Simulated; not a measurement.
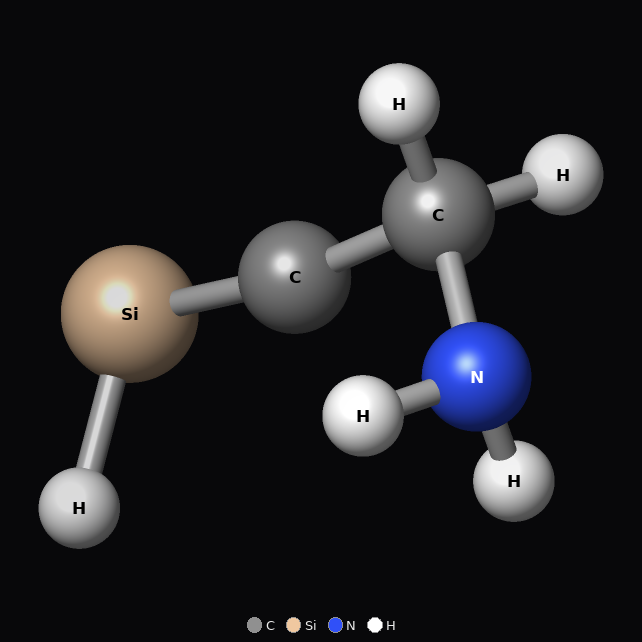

The geometry was computed by an optimisation with PBE0-D4/def2-TZVP. No frequency run is at hand to confirm it as a minimum. Method: RKS PBE-D4/def2-TZVPP.

Computed properties:

The species is C₂H₅NSi.
- dispersion correction: −16.6 kJ/mol

Run time: the PBE-D4/def2-TZVPP run behind this (9 atoms in its input) took 2.5 s of wall time on 2 threads of Arm Neoverse V1. The host was shared, so the time is rough. The program was a development build.
